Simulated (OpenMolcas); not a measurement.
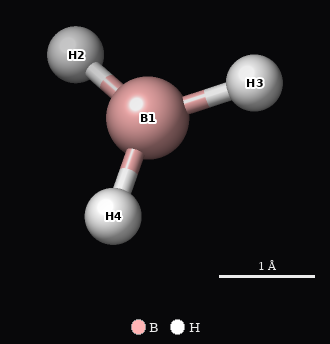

The structure (ball-and-stick view, seen at a tilt; atoms are numbered from 1 in the order of the input). Bond lengths as drawn: B–H 1.19 Å.

**Single-point calculation, with input and output: BH₃ (part 1 of 2)**

System: BH₃.
Method: FCI/ANO-XS-VDZ, RHF, DKH2 (OpenMolcas 26.06).

The geometry comes from this level: PBE0-D4/def2-TZVP.

### The program's output
```
--- Start Module: gateway ---

                                              &GATEWAY

                       available to each process: 1.9 GB of memory, 1 thread

++    Symmetry information:
      ---------------------

                    Character Table for C1

                             E
                    a        1  x, y, xy, Rz, z, xz, Ry, yz, Rx, I
--

++    Basis set information:
      ----------------------

      Basis set label: B.ANO-XS...3S2P.

      Electronic valence basis set:
      ------------------
      Associated Effective Charge   5.000000 au
      Associated Actual Charge      5.000000 au
      Nuclear Model: Finite nucleus - Gaussian distribution
        Gaussian exponent, Xi/bohr**(-2):  7.11787E+08

      Shell  nPrim  nBasis  Cartesian Spherical Contaminant
         s       8       3        X
         p       4       2        X

      Basis set label: H.ANO-XS...2S.

      Electronic valence basis set:
      ------------------
      Associated Effective Charge   1.000000 au
      Associated Actual Charge      1.000000 au
      Nuclear Model: Finite nucleus - Gaussian distribution
        Gaussian exponent, Xi/bohr**(-2):  2.12482E+09

      Shell  nPrim  nBasis  Cartesian Spherical Contaminant
         s       4       2        X
--

++    Molecular structure info:
      -------------------------

                    ************************************************
                    **** Cartesian Coordinates / bohr, angstrom ****
                    ************************************************

     Center  Label                x              y              z                     x              y              z
        1      B1               0.026267      -0.028535      -0.009638              0.013900      -0.015100      -0.005100
        2      H2               1.856089       0.721308       1.074876              0.982200       0.381700       0.568800
        3      H3              -0.521942      -2.214381       0.081258             -0.276200      -1.171800       0.043000
        4      H4              -1.255534       1.407657      -1.184669             -0.664400       0.744900      -0.626900

                    ***************************************
                    *    InterNuclear Distances / bohr    *
                    ***************************************

               1 B1            2 H2            3 H3            4 H4
    1 B1       0.000000
    2 H2       2.255368        0.000000
    3 H3       2.255376        3.906480        0.000000
    4 H4       2.255296        3.906254        3.906391        0.000000

                    *******************************************
                    *    InterNuclear Distances / angstrom    *
                    *******************************************

               1 B1            2 H2            3 H3            4 H4
    1 B1       0.000000
    2 H2       1.193489        0.000000
    3 H3       1.193493        2.067220        0.000000
    4 H4       1.193451        2.067100        2.067173        0.000000

                    **************************************
                    *    Valence Bond Angles / degree    *
                    **************************************
                          Atom centers                 Phi
                      2 H2       1 B1       3 H3       120.00
                      2 H2       1 B1       4 H4       120.00
                      3 H3       1 B1       4 H4       120.00
--

            Nuclear Potential Energy              7.41883823 au

--- Stop Module: gateway /rc=_RC_ALL_IS_WELL_ ---

--- Start Module: seward ---

                                              &SEWARD

                       available to each process: 1.9 GB of memory, 1 thread

               SEWARD will generate:
                  Multipole Moment integrals up to order  2
                  Kinetic Energy integrals
                  Nuclear Attraction integrals (finite nuclei - Gaussian type)
                  One-Electron Hamiltonian integrals
                  Velocity integrals
                  Relativistic Douglas-Kroll-Hess integrals:
                    - Parametrization         : EXP
                    - DKH order of Hamiltonian: 2
                    - DKH order of Properties : 0
                         - multipole moment operators
                         - electric potential operators
                         - contact operators
                  Orbital angular momentum around (  0.0263  -0.0285  -0.0096 )
                  Velocity quadrupole around (  0.0263  -0.0285  -0.0096 )
                  RI decomposed two-electron repulsion integrals stored Cholesky style
                   - acCD auxiliary basis
                   - CD Threshold:   1.00E-04

                   Integrals are discarded if absolute value <: 1.00E-14
                   Integral cutoff threshold is set to       <: 1.00E-16

            Nuclear Potential Energy              7.41883823 au

      Basis set specifications :
      Symmetry species         a
      Basis functions           15

--- Stop Module: seward /rc=_RC_ALL_IS_WELL_ ---

--- Start Module: rasscf ---

                                              &RASSCF

                       available to each process: 1.9 GB of memory, 1 thread

      Header of the ONEINT file:
      --------------------------

      OrdInt status: non-squared

      Cartesian coordinates in angstrom:
      -----------------------------------------------------
      No.  Label        X            Y            Z
      -----------------------------------------------------
       1   B1         0.01390000  -0.01510000  -0.00510000
       2   H2         0.98220000   0.38170000   0.56880000
       3   H3        -0.27620000  -1.17180000   0.04300000
       4   H4        -0.66440000   0.74490000  -0.62690000
      -----------------------------------------------------
      Nuclear repulsion energy =    7.41883823

++    Wave function specifications:
      -----------------------------

      Number of closed shell electrons           2
      Number of electrons in active shells       6
      Max number of holes in RAS1 space          0
      Max nr of electrons in RAS3 space          0
      Number of inactive orbitals                1
      Number of active orbitals                 14
      Number of secondary orbitals               0
      Spin quantum number                      0.0
      State symmetry                             1
--

++    Orbital specifications:
      -----------------------

      Symmetry species                           1
                                                 a
      Frozen orbitals                            0
      Inactive orbitals                          1
      Active orbitals                           14
      RAS1 orbitals                              0
      RAS2 orbitals                             14
      RAS3 orbitals                              0
      Secondary orbitals                         0
      Deleted orbitals                           0
      Number of basis functions                 15
--

++    CI expansion specifications:
      ----------------------------

      Number of CSFs                         41405
      Number of spin combinations            66430
      Number of determinants                132496
      Number of root(s) required                 3
      Root chosen for geometry opt.              3
      CI roots used                              1     2     3
      weights                                0.333 0.333 0.333
      highest root included in the CI            3
      max. size of the explicit Hamiltonian    200
--

++    Optimization specifications:
      ----------------------------

      RASSCF algorithm: LK RI/DF
      Maximum number of macro iterations       200
      Maximum number of SX iterations          100
      Threshold for RASSCF energy            1.000E-08
      Threshold for max MO rotation          1.000E-01
      Threshold for max BLB element          1.000E-04
      Level shift parameter                  5.000E-01
      Make Quasi-Newton update
--

      The MO-coefficients are taken from the file:
      step1.ScfOrb
      Title: SCF orbitals

      Total molecular charge    0.00

      ************************************************************************************************************************
      *                                            Wave function control section                                             *
      ************************************************************************************************************************

                                         CASCI only, no orbital optimization will be done.
                                         -------------------------------------------------

          iter iter root      energy       change     param      element    value   shift minimum  type update hh:mm:ss
 Nr of preliminary CI iterations:   9
        1   1    0    0   -26.30806747    0.00E+00   0.00E+00    1   8 1  5.79E-03*  0.00   0.00    SX    NO    0:00:00

      ************************************************************************************************************************
                                                      Wave function printout:
                       occupation of active orbitals, and spin coupling of open shells (u,d: Spin up or down)
      ************************************************************************************************************************

      Note: transformation to natural orbitals
      has been made, which may change the order of the CSFs.

      printout of CI-coefficients larger than  0.05 for root  1
      energy=     -26.452788
      conf/sym  11111111111111     Coeff  Weight
             1  22200000000000  -0.97847 0.95739

      printout of CI-coefficients larger than  0.05 for root  2
      energy=     -26.235712
      conf/sym  11111111111111     Coeff  Weight
             2  22ud0000000000   0.93757 0.87905
             3  2u2d0000000000   0.05712 0.00326
            14  220ud000000000  -0.06823 0.00466
           181  u2du00d0000000   0.06550 0.00429
           186  u2ud00d0000000  -0.05292 0.00280
           493  22u000000d0000  -0.20079 0.04032
           517  220u00000000d0   0.05634 0.00317
           529  u2du000000d000   0.05618 0.00316
          1977  u2d000u00d0000  -0.05068 0.00257
          3924  2200000u0d0000   0.05314 0.00282

      printout of CI-coefficients larger than  0.05 for root  3
      energy=     -26.235703
      conf/sym  11111111111111     Coeff  Weight
             2  22ud0000000000  -0.05712 0.00326
             3  2u2d0000000000   0.93757 0.87904
            57  202u0d00000000   0.06823 0.00466
           183  ud2u00d0000000   0.06546 0.00429
           187  uu2d00d0000000  -0.05291 0.00280
           500  2u2000000d0000  -0.20079 0.04032
           539  202u000000000d  -0.05634 0.00317
           543  ud2u000000d000   0.05618 0.00316
          1991  ud2000u00d0000  -0.05067 0.00257
          4009  20200000ud0000  -0.05315 0.00282

      Natural orbitals and occupation numbers for root  1
      sym 1:   1.973534   1.970130   1.970129   0.008380   0.000760   0.000760   0.020481   0.019132   0.019131   0.000045
               0.005033   0.000278   0.006103   0.006102

      Natural orbitals and occupation numbers for root  2
      sym 1:   1.968496   1.943872   0.999135   0.992596   0.003931   0.006990   0.038499   0.010414   0.020437   0.008282
               0.005939   0.000584   0.000464   0.000361

      Natural orbitals and occupation numbers for root  3
      sym 1:   1.951921   1.000684   1.959765   0.992596   0.007245   0.003902   0.033926   0.023877   0.010575   0.008282
               0.005923   0.000425   0.000595   0.000284

      ************************************************************************************************************************
      *                                                    Final results                                                     *
      ************************************************************************************************************************

++    Final optimization conditions:
      ------------------------------

      Average CI energy                             -26.30806747
      RASSCF energy for state  3                    -26.23570276
      Super-CI energy                                 0.00000000
      RASSCF energy change                            0.00000000
      Max change in MO coefficients               0.000E+00
      Max non-diagonal density matrix element     0.000E+00
      Maximum BLB matrix element                  5.794E-03
      (orbital pair   1,   8 in symmetry   1)
      Norm of electronic gradient            1.456E-02
--
```

Time and hardware: the OpenMolcas run behind this (4 atoms in its input) took 2.4 s of wall time on one thread of Intel Xeon 6975P-C (Granite Rapids). The command was `pymolcas step2.inp > step2.log`. The host was shared with other jobs.
